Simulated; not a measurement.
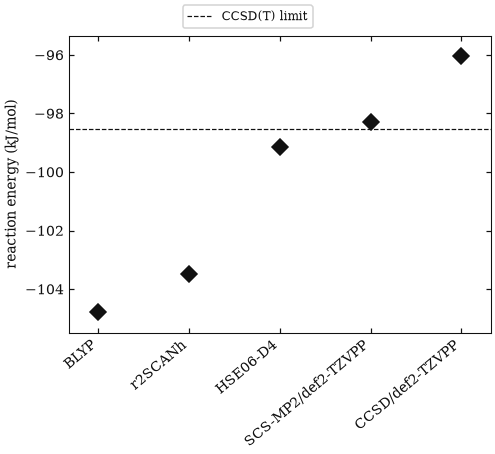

Electronic reaction energy of CH₆SSeSi (SC[SiH2][SeH]) + HBr (Br) → SiH₃SeBr ([SeH][SiH2]Br) + CH₄S (CS) (SMILES in brackets) at several levels (functionals in def2-TZVPP unless a basis is named), isolated molecules at PBE0-D4 triple-zeta geometries, minima by their frequencies, no zero-point or thermal terms. The line is frozen-core CCSD(T) at the basis limit (MP2 extrapolated from triple and quadruple zeta, plus CCSD(T) less MP2 in a smaller set). No dispersion term is added to BLYP and r2SCANh. The distance of SCS-MP2/def2-TZVPP and CCSD/def2-TZVPP to the limit includes basis error. The limit lies 4.6 kJ/mol from CCSD(T)/def2-TZVPP, so the line itself is uncertain by a part of that.

Q: What range do the values span, the line included?

A: From −104.8 kJ/mol (BLYP) to −96.0 kJ/mol (CCSD/def2-TZVPP).

Q: Give the values.

A:
```tsv
level	kJ/mol	less CCSD(T) limit
BLYP	−104.8	−6.3
r2SCANh	−103.5	−5.0
HSE06-D4	−99.2	−0.6
SCS-MP2/def2-TZVPP	−98.3	0.2
CCSD/def2-TZVPP	−96.0	2.5
CCSD(T) limit	−98.5	0.0
```

Note: no scalar relativity up to krypton; outer-core shells are correlated without core-valence functions, which makes the correlated values less sure; one conformer of each flexible molecule.
